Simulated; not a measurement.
# Correcting a cheap level on N-containing molecules

The atomisation enthalpy at 298 K in kJ/mol of 8 N-containing molecules: x at HF/def2-SVP, y from tabulated heats of molecules and atoms (CRC Handbook of Chemistry and Physics). Shapes, held fixed at every level: PBE0-D4/def2-TZVP. Flexible molecules stand in one conformer, not always the lowest. Computed values hold a harmonic thermal term (PBE0-D4/def2-TZVP) and the atoms' spin-orbit lowering. Programs: an electronic-structure code.

| molecule | x (kJ/mol) | y (kJ/mol) |
| --- | --- | --- |
| CH6N2 (methylhydrazine) | 1879 | 2875 |
| C4H7N (isobutyronitrile) | 3535 | ? |
| C4H7NO (2-methyloxazoline) | 3718 | 5246 |
| C5H7N (2-methyl-1H-pyrrole) | 4014 | 5509 |
| C4H9NO (isobutyramide) | 4210 | 5834 |
| C4H9NO (butyramide) | 4210 | 5833 |
| C4H11N (isobutylamine) | 4306 | 5837 |
| C6H8N2 (adiponitrile) | 4886 | 6841 |

Problem. Fit y = c + s·x to the known rows and predict y for C4H7N.

Solution. 
1. Means of the 7 rows: x = 3889.00, y = 5425.0.
2. Σ(Δx)² = 5458946, Σ(Δx·Δy) = 7012422, so the slope is 7012422/5458946 = 1.2846.
3. Intercept: 5425.0 − (1.2846) × 3889.00 = 429.2. The largest residual of the fit is 135.
4. C4H7N: 429.2 + 1.2846 × 3535 = 4970 kJ/mol.

The tabulated heats give 4843 kJ/mol, so the prediction is off by +127 kJ/mol, within the largest residual. Uncorrected, HF/def2-SVP misses it by -1308 kJ/mol, and the other rows by 1536 on average. The line removes about 90 % of this miss. Left out in turn, the other rows are missed by 110 kJ/mol on average.

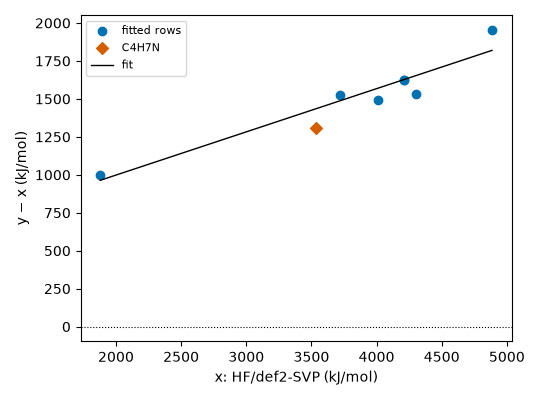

The correction y − x against x, with the fitted line and the withheld molecule.

Run times: 16 timed runs behind this (inputs of 9 to 16 atoms) took 1.5 s to 4.1 min of wall time each (median 36 s), on 2 to 4 threads of various AMD EPYC, Arm Neoverse and Intel Xeon processors (where recorded), plus one NVIDIA H100 GPU for 6 of the runs. Some hosts and some GPUs were shared, so the times are rough. The program was a development build.
